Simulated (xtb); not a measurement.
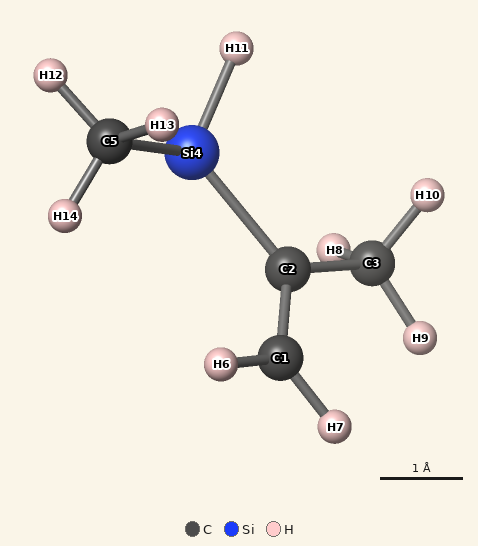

*The starting structure (ball-and-stick view, seen at a tilt; atoms are numbered from 1 in the order of the input).*

Bond lengths as drawn: C–C 1.34 to 1.50 Å, C–H 1.08 to 1.09 Å, C–Si 1.86 to 1.89 Å and H–Si 1.46 Å.

**C4H9Si: geometry relaxation (part 1 of 4)**

The run: geometry relaxation of C4H9Si, multiplicity 2. Method and program: GFN2-xTB (xtb 6.7.1).

The geometry comes from this level: GFN2-xTB.

The program's output
```
* xtb version 6.7.1
   ID    Z sym.   atoms
    1    6 C      1-3, 5
    2   14 Si     4
    3    1 H      6-14

           -------------------------------------------------
          |                Calculation Setup                |
           -------------------------------------------------

          program call               : xtb --ohess vtight -u 1 -- input.xyz
          coordinate file            : input.xyz
          omp threads                :                     1

           -------------------------------------------------
          |                 G F N 2 - x T B                 |
           -------------------------------------------------

      * Hamiltonian:
        H0-scaling (s, p, d)           1.850000    2.230000    2.230000
        zeta-weighting                 0.500000
      * Dispersion:
        s8                             2.700000
        a1                             0.520000
        a2                             5.000000
        s9                             5.000000
      * Repulsion:
        kExp                           1.500000    1.000000
        rExp                           1.000000
      * Coulomb:
        alpha                          2.000000
        third order                    shell-resolved
        anisotropic                    true
        a3                             3.000000
        a5                             4.000000
        cn-shift                       1.200000
        cn-exp                         4.000000
        max-rad                        5.000000

          ...................................................
          :                      SETUP                      :
          :.................................................:
          :  # basis functions                  35          :
          :  # atomic orbitals                  34          :
          :  # shells                           20          :
          :  # electrons                        29          :
          :  max. iterations                   250          :
          :  Hamiltonian                  GFN2-xTB          :
          :  restarted?                      false          :
          :  GBSA solvation                  false          :
          :  PC potential                    false          :
          :  electronic temp.          300.0000000     K    :
          :  accuracy                    1.0000000          :
          :  -> integral cutoff          0.2500000E+02      :
          :  -> integral neglect         0.1000000E-07      :
          :  -> SCF convergence          0.1000000E-05 Eh   :
          :  -> wf. convergence          0.1000000E-03 e    :
          :  Broyden damping             0.4000000          :
          :  net charge                          0          :
          :  unpaired electrons                  1          :
          ...................................................

 iter      E             dE          RMSdq      gap      omega  full diag
   1    -14.9935385 -0.149935E+02  0.370E+00    2.03       0.0  T
   2    -15.0170283 -0.234898E-01  0.218E+00    2.10       1.0  T
   3    -15.0096508  0.737745E-02  0.126E+00    1.91       1.0  T
   4    -15.0186660 -0.901523E-02  0.626E-01    2.10       1.0  T
   5    -15.0204609 -0.179482E-02  0.246E-01    2.07       1.0  T
   6    -15.0204483  0.125234E-04  0.143E-01    2.04       1.0  T
   7    -15.0204854 -0.370144E-04  0.500E-02    2.07       1.0  T
   8    -15.0204950 -0.967844E-05  0.293E-02    2.06       1.0  T
   9    -15.0204958 -0.757059E-06  0.741E-03    2.06       3.6  T
  10    -15.0204960 -0.162706E-06  0.416E-03    2.06       6.4  T
  11    -15.0204960 -0.221523E-07  0.135E-03    2.06      19.8  T
  12    -15.0204960 -0.349910E-08  0.592E-04    2.06      45.1  T
  13    -15.0204960 -0.391877E-09  0.116E-04    2.06     230.2  T

   *** convergence criteria satisfied after 13 iterations ***

         #    Occupation            Energy/Eh            Energy/eV
      -------------------------------------------------------------
         1        2.0000           -0.7008296             -19.0705
       ...           ...                  ...                  ...
         9        2.0000           -0.4666362             -12.6978
        10        2.0000           -0.4645192             -12.6402
        11        2.0000           -0.4314789             -11.7411
        12        2.0000           -0.4098983             -11.1539
        13        2.0000           -0.3898110             -10.6073
        14        2.0000           -0.3841842             -10.4542
        15        1.0000           -0.2724192              -7.4129 (HOMO)
        16                         -0.1967495              -5.3538 (LUMO)
        17                         -0.1435344              -3.9058
        18                         -0.1360970              -3.7034
        19                         -0.1130304              -3.0757
        20                         -0.0505622              -1.3759
       ...                                ...                  ...
        34                          0.7216892              19.6382
      -------------------------------------------------------------
                  HL-Gap            0.0756697 Eh            2.0591 eV
             Fermi-level           -0.2814430 Eh           -7.6585 eV

 SCC (total)                   0 d,  0 h,  0 min,  0.017 sec
 SCC setup                      ...        0 min,  0.000 sec (  0.928%)
 Dispersion                     ...        0 min,  0.000 sec (  0.726%)
 classical contributions        ...        0 min,  0.000 sec (  0.223%)
 integral evaluation            ...        0 min,  0.002 sec ( 14.527%)
 iterations                     ...        0 min,  0.009 sec ( 53.974%)
 molecular gradient             ...        0 min,  0.005 sec ( 28.363%)
 printout                       ...        0 min,  0.000 sec (  1.126%)

         :::::::::::::::::::::::::::::::::::::::::::::::::::::
         ::                     SUMMARY                     ::
         :::::::::::::::::::::::::::::::::::::::::::::::::::::
         :: total energy             -14.779387424339 Eh    ::
         :: gradient norm              0.000334915313 Eh/a0 ::
         :: HOMO-LUMO gap              2.059076781453 eV    ::
         ::.................................................::
         :: SCC energy               -15.020480349541 Eh    ::
         :: -> isotropic ES            0.012673596965 Eh    ::
         :: -> anisotropic ES          0.003602102006 Eh    ::
         :: -> anisotropic XC          0.010059703222 Eh    ::
         :: -> dispersion             -0.008735661600 Eh    ::
         :: repulsion energy           0.241092925202 Eh    ::
         :: add. restraining           0.000000000000 Eh    ::
         :: total charge              -0.000000000000 e     ::
         :::::::::::::::::::::::::::::::::::::::::::::::::::::

      -----------------------------------------------------------
     |                   =====================                   |
     |                        A N C O P T                        |
     |                   =====================                   |
     |               Approximate Normal Coordinate               |
     |                Rational Function Optimizer                |
      -----------------------------------------------------------
      -----------------------------------------------------------
     |                   =====================                   |
     |                        A N C O P T                        |
     |                   =====================                   |
     |               Approximate Normal Coordinate               |
     |                Rational Function Optimizer                |
      -----------------------------------------------------------

          ...................................................
          :                      SETUP                      :
          :.................................................:
          :   optimization level         verytight          :
          :   max. optcycles                   280          :
          :   ANC micro-cycles                  20          :
          :   degrees of freedom                36          :
          :.................................................:
          :   RF solver                   davidson          :
          :   write xtbopt.log                true          :
          :   linear?                        false          :
          :   energy convergence         0.1000000E-06 Eh   :
          :   grad. convergence          0.2000000E-03 Eh/α :
          :   maxmium RF displ.          1.0000000          :
          :   Hlow (freq-cutoff)         0.1000000E-01      :
          :   Hmax (freq-cutoff)         5.0000000          :
          :   S6 in model hess.         20.0000000          :
          ...................................................

generating ANC from exact Hessian ...
Using Lindh-Hessian (1995)
 Shifting diagonal of input Hessian by    9.0548239992164006E-003
 Lowest  eigenvalues of input Hessian
    0.000000    0.000000    0.000000    0.000000    0.000000    0.000000
    0.010000    0.012335    0.012984    0.015638    0.018020    0.019805
    0.022238    0.026653    0.030914    0.033029    0.046683    0.056990
 Highest eigenvalues
    1.090195    1.108155    1.141198    1.164227    1.409627    1.822487

........................................................................
.............................. CYCLE    1 ..............................
........................................................................

 iter      E             dE          RMSdq      gap      omega  full diag
   1    -15.0204960 -0.150205E+02  0.411E-05    2.06       0.0  T
   2    -15.0204960 -0.155431E-11  0.293E-05    2.06     913.1  T
   3    -15.0204960 -0.126832E-11  0.222E-05    2.06    1205.0  T
     SCC iter.                  ...        0 min,  0.003 sec
     gradient                   ...        0 min,  0.005 sec
 * total energy  :   -14.7793874 Eh     change       -0.9237056E-11 Eh
   gradient norm :     0.0003348 Eh/α   predicted     0.0000000E+00 (-100.00%)
   displ. norm   :     0.0092637 α      lambda       -0.7540906E-06
   maximum displ.:     0.0064341 α      in ANC's #3, #1, #4, ...

........................................................................
.............................. CYCLE    2 ..............................
........................................................................

 iter      E             dE          RMSdq      gap      omega  full diag
   1    -15.0205714 -0.150206E+02  0.416E-03    2.06       0.0  T
   2    -15.0205714 -0.412653E-08  0.258E-03    2.06      10.4  T
   3    -15.0205714  0.512344E-09  0.104E-03    2.06      25.6  T
   4    -15.0205714 -0.123172E-08  0.557E-04    2.06      48.0  T
   5    -15.0205714  0.105667E-08  0.448E-04    2.06      59.6  T
     SCC iter.                  ...        0 min,  0.004 sec
     gradient                   ...        0 min,  0.005 sec
 * total energy  :   -14.7793883 Eh     change       -0.9023774E-06 Eh
   gradient norm :     0.0001189 Eh/α   predicted    -0.3768456E-06 ( -58.24%)
   displ. norm   :     0.0331541 α      lambda       -0.1818277E-05
   maximum displ.:     0.0221350 α      in ANC's #3, #4, #1, ...

........................................................................
.............................. CYCLE    3 ..............................
........................................................................

 iter      E             dE          RMSdq      gap      omega  full diag
   1    -15.0206309 -0.150206E+02  0.120E-02    2.06       0.0  T
   2    -15.0206309 -0.820905E-08  0.754E-03    2.06       3.5  T
   3    -15.0206309 -0.149237E-08  0.152E-03    2.06      17.6  T
   4    -15.0206309 -0.118897E-08  0.909E-04    2.06      29.4  T
   5    -15.0206309  0.263282E-08  0.556E-04    2.06      48.0  T
     SCC iter.                  ...        0 min,  0.004 sec
     gradient                   ...        0 min,  0.005 sec
 * total energy  :   -14.7793906 Eh     change       -0.2257941E-05 Eh
   gradient norm :     0.0005019 Eh/α   predicted    -0.9092340E-06 ( -59.73%)
   displ. norm   :     0.0677698 α      lambda       -0.3090959E-05
   maximum displ.:     0.0422186 α      in ANC's #3, #4, #1, ...

........................................................................
.............................. CYCLE    4 ..............................
........................................................................

 iter      E             dE          RMSdq      gap      omega  full diag
   1    -15.0205547 -0.150206E+02  0.222E-02    2.06       0.0  T
   2    -15.0205547 -0.161285E-07  0.140E-02    2.06       1.9  T
   3    -15.0205547  0.293726E-07  0.227E-03    2.06      11.8  T
   4    -15.0205547 -0.323311E-07  0.151E-03    2.06      17.8  T
   5    -15.0205547 -0.484408E-08  0.550E-04    2.06      48.6  T
   6    -15.0205547 -0.128501E-08  0.175E-04    2.06     152.9  T
     SCC iter.                  ...        0 min,  0.004 sec
     gradient                   ...        0 min,  0.005 sec
 * total energy  :   -14.7793943 Eh     change       -0.3752785E-05 Eh
   gradient norm :     0.0007132 Eh/α   predicted    -0.1547794E-05 ( -58.76%)
   displ. norm   :     0.1229890 α      lambda       -0.4527756E-05
   maximum displ.:     0.0750964 α      in ANC's #3, #4, #1, ...

........................................................................
.............................. CYCLE    5 ..............................
........................................................................

 iter      E             dE          RMSdq      gap      omega  full diag
   1    -15.0202285 -0.150202E+02  0.395E-02    2.06       0.0  T
   2    -15.0202285 -0.613870E-07  0.249E-02    2.05       1.1  T
   3    -15.0202282  0.280384E-06  0.503E-03    2.06       5.3  T
   4    -15.0202285 -0.299872E-06  0.247E-03    2.05      10.8  T
   5    -15.0202286 -0.176152E-07  0.134E-03    2.05      19.9  T
   6    -15.0202286 -0.455393E-08  0.308E-04    2.06      86.7  T
   7    -15.0202286 -0.410649E-09  0.150E-04    2.06     178.5  T
     SCC iter.                  ...        0 min,  0.005 sec
     gradient                   ...        0 min,  0.005 sec
 * total energy  :   -14.7793975 Eh     change       -0.3142036E-05 Eh
   gradient norm :     0.0009638 Eh/α   predicted    -0.2280145E-05 ( -27.43%)
   displ. norm   :     0.0293249 α      lambda       -0.2315624E-05
   maximum displ.:     0.0141177 α      in ANC's #3, #2, #1, ...

........................................................................
.............................. CYCLE    6 ..............................
........................................................................

 iter      E             dE          RMSdq      gap      omega  full diag
   1    -15.0204273 -0.150204E+02  0.125E-02    2.06       0.0  T
   2    -15.0204273 -0.199795E-07  0.785E-03    2.06       3.4  T
   3    -15.0204272  0.110598E-06  0.342E-03    2.06       7.8  T
   4    -15.0204274 -0.121468E-06  0.950E-04    2.06      28.1  T
   5    -15.0204274 -0.113980E-08  0.524E-04    2.06      51.0  T
     SCC iter.                  ...        0 min,  0.004 sec
     gradient                   ...        0 min,  0.005 sec
 * total energy  :   -14.7793990 Eh     change       -0.1566140E-05 Eh
   gradient norm :     0.0004066 Eh/α   predicted    -0.1159682E-05 ( -25.95%)
   displ. norm   :     0.0080584 α      lambda       -0.8921853E-06
   maximum displ.:     0.0065831 α      in ANC's #2, #9, #3, ...

........................................................................
.............................. CYCLE    7 ..............................
........................................................................

 iter      E             dE          RMSdq      gap      omega  full diag
   1    -15.0206607 -0.150207E+02  0.473E-03    2.06       0.0  T
   2    -15.0206607 -0.117960E-07  0.273E-03    2.06       9.8  T
   3    -15.0206607  0.476289E-08  0.113E-03    2.06      23.7  T
   4    -15.0206607 -0.543775E-08  0.559E-04    2.06      47.8  T
   5    -15.0206607 -0.114226E-08  0.304E-04    2.06      87.9  T
     SCC iter.                  ...        0 min,  0.004 sec
     gradient                   ...        0 min,  0.005 sec
 * total energy  :   -14.7793996 Eh     change       -0.5766447E-06 Eh
   gradient norm :     0.0002840 Eh/α   predicted    -0.4447699E-06 ( -22.87%)
   displ. norm   :     0.0176471 α      lambda       -0.3369716E-06
   maximum displ.:     0.0101235 α      in ANC's #2, #4, #1, ...
```

Cost: the xtb run behind this (14 atoms in its input) needed 1.3 s on one thread of Intel Xeon Platinum 8175M (Skylake/Cascade Lake). Command: `xtb --ohess vtight -u 1 -- input.xyz | tee xtb.out`. The host was shared with other jobs.
